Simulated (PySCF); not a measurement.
**Run report: CH6BNZn, energy and gradient calculation**

CH6BNZn, computed with HF/STO-3G, RHF (PySCF 2.14.0).

The geometry comes from this level: GFN2-xTB.

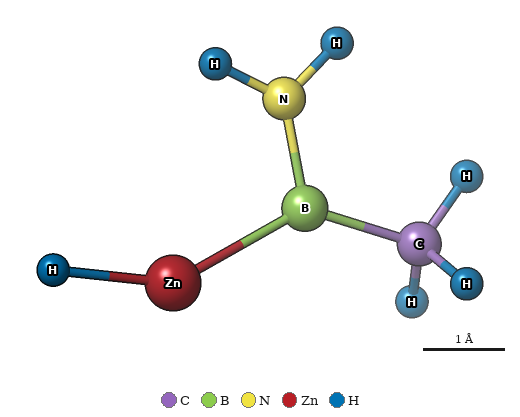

Figure 1. The structure (ball-and-stick view, seen at a tilt). Sticks mark near contacts. Bond lengths as drawn: B–C 1.59 Å, B–N 1.39 Å, B–Zn 2.04 Å, C–H 1.09 Å, H–N 1.01 Å and H–Zn 1.61 Å.

**The input (input.py)**
```python
import pyscf.grad
from pyscf import gto, scf

molecule = gto.M(
    atom=[
    ('C', (-1.417890, 0.559870, 0.022700)),
    ('B', (0.088980, 0.078220, -0.137240)),
    ('N', (0.521530, -0.868150, 0.782610)),
    ('Zn', (1.647610, 0.485790, -1.384460)),
    ('H', (-1.991310, 0.402930, -0.889070)),
    ('H', (-1.941910, 0.045440, 0.829330)),
    ('H', (-1.472100, 1.627220, 0.231210)),
    ('H', (1.450380, -1.265320, 0.809780)),
    ('H', (-0.066510, -1.243730, 1.515390)),
    ('H', (3.181210, 0.177730, -1.780250)),
],
    verbose=3,
    max_memory=1860,
    basis='sto-3g',
    spin=0,
)

mf = scf.RHF(molecule)
mf.conv_tol = 1e-10
mf.kernel()
if not mf.converged:
    mf = mf.newton().run(mf.mo_coeff, mf.mo_occ)

energy = mf.e_tot
print('Final energy', energy)
grad = mf.Gradients().kernel()
mf.analyze()
```

Run on 1 thread of Intel Xeon @ 2.50GHz (Skylake/Cascade Lake), 189 GiB of memory available, shared host.

Launched with:
```bash
OMP_NUM_THREADS=1 python input.py
```

**Output**
```
converged SCF energy = -1876.24278923192
Final energy -1876.242789231924
--------------- RHF gradients ---------------
         x                y                z
0 C     0.0005505833    -0.0090734849     0.0100983111
1 B    -0.0332572807     0.0420287819    -0.0314591607
2 N     0.0190432438    -0.0032818158    -0.0058288122
3 Zn    -0.0170947389    -0.0631043941     0.0812606767
4 H    -0.0020249668     0.0001306564    -0.0013863836
5 H    -0.0053849374    -0.0005416909     0.0030899142
6 H    -0.0011056851     0.0021943175     0.0004599293
7 H    -0.0065394738     0.0051734691    -0.0027962046
8 H     0.0053573883     0.0065879439    -0.0108594855
9 H     0.0404558673     0.0198862168    -0.0425787845
----------------------------------------------
**** MO energy ****
MO #1   energy= -350.082157684326  occ= 2
MO #2   energy= -43.8297873019773  occ= 2
MO #3   energy= -39.2062399204821  occ= 2
MO #4   energy= -39.1796968365707  occ= 2
MO #5   energy= -39.1532888710755  occ= 2
MO #6   energy= -15.3311417410819  occ= 2
MO #7   energy= -10.9886376384871  occ= 2
MO #8   energy= -7.36061043733274  occ= 2
MO #9   energy= -5.68393864478222  occ= 2
MO #10  energy= -3.93286175232468  occ= 2
MO #11  energy= -3.90851209635095  occ= 2
MO #12  energy= -3.90081377752308  occ= 2
MO #13  energy= -1.10700114852834  occ= 2
MO #14  energy= -0.885978306144481 occ= 2
MO #15  energy= -0.658577391005634 occ= 2
MO #16  energy= -0.634091629709547 occ= 2
MO #17  energy= -0.632527785859284 occ= 2
MO #18  energy= -0.595270888914699 occ= 2
MO #19  energy= -0.53154529021623  occ= 2
MO #20  energy= -0.525171525367745 occ= 2
MO #21  energy= -0.50939490810072  occ= 2
MO #22  energy= -0.502121916885392 occ= 2
MO #23  energy= -0.47872971500173  occ= 2
MO #24  energy= -0.432489291927372 occ= 2
MO #25  energy= -0.375811692534451 occ= 2
MO #26  energy= -0.33580699430245  occ= 2
MO #27  energy= -0.119945670614545 occ= 2
MO #28  energy= 0.188433493815612  occ= 0
MO #29  energy= 0.292126369452571  occ= 0
MO #30  energy= 0.376383293451497  occ= 0
MO #31  energy= 0.458594424163128  occ= 0
MO #32  energy= 0.618160826958661  occ= 0
MO #33  energy= 0.645937995676165  occ= 0
MO #34  energy= 0.68890604709457   occ= 0
MO #35  energy= 0.73841261469478   occ= 0
MO #36  energy= 0.748573037004343  occ= 0
MO #37  energy= 0.781548543208481  occ= 0
MO #38  energy= 0.892936523593864  occ= 0
MO #39  energy= 0.968031024654487  occ= 0
 ** Mulliken atomic charges  **
charge of    0C =     -0.17887
charge of    1B =     -0.37837
charge of    2N =     -0.23556
charge of    3Zn =      0.97389
charge of    4H =      0.03462
charge of    5H =      0.02174
charge of    6H =      0.03494
charge of    7H =      0.11766
charge of    8H =      0.11835
charge of    9H =     -0.50840
Dipole moment(X, Y, Z, Debye):  0.45360, -2.39924,  2.59285
```

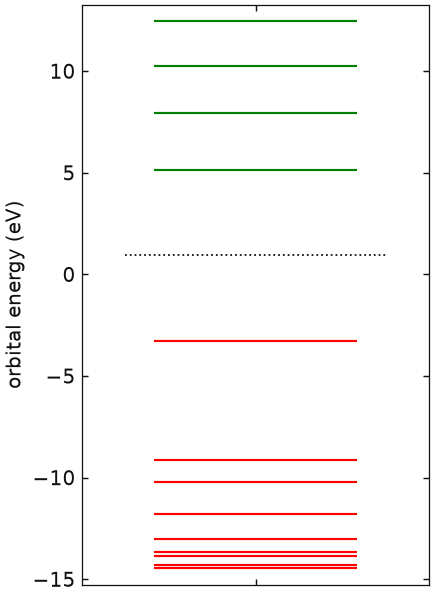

Figure 2. Orbital energies near the frontier; the dotted line parts filled from empty levels, and levels within 0.02 eV of each other stand side by side. Highest filled −3.26 eV, lowest empty 5.13 eV, 8.39 eV apart.

**Results in brief**

| quantity | value |
| --- | --- |
| outcome | converged |
| total energy | −1876.242789 hartree |
| basis functions | 39 |
| largest force | 5.363 eV/Å |
| HOMO | −3.26 eV |
| LUMO | 5.13 eV |
| dipole moment | 3.56 D |
| wall time | 7.2 s |
| peak memory | 0.12 GiB |
